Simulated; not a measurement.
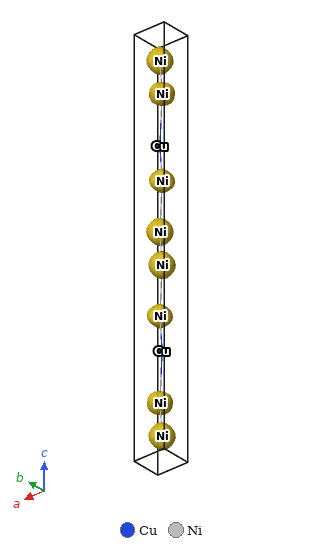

Figure. CuNi₄. Isosurfaces of the spin density (up minus down) at +0.15 (yellow) and −0.15 e/Å³ (cyan), seen at an oblique angle. Sticks mark near contacts.

Space group P6₃/mmc; a structure generated by program, which may or may not match a known phase; spin-polarised.

Theory: DFT PBE, scalar-relativistic, plane waves, PAW.

The density is the valence pseudo-density of a PAW calculation; it isn't the true density close to the nuclei.

### Describe the spin distribution.

The largest spin moments sit on Ni: +0.7 μB (×4) and +0.5 μB (×4) in one cell of 10 atoms: parallel moments (a ferromagnetic arrangement) in this solution. The cell of the calculation (10 atoms) carries 4.4 μB of net spin moment. Only one sign reaches the isovalue.

Run time: the run behind this (10 atoms in its input, 2 SCF iterations) took 2.2 min of wall time on 4 threads of Arm Neoverse V1, with a peak memory of 1.7 GiB. The host was shared, and the program was a development build.
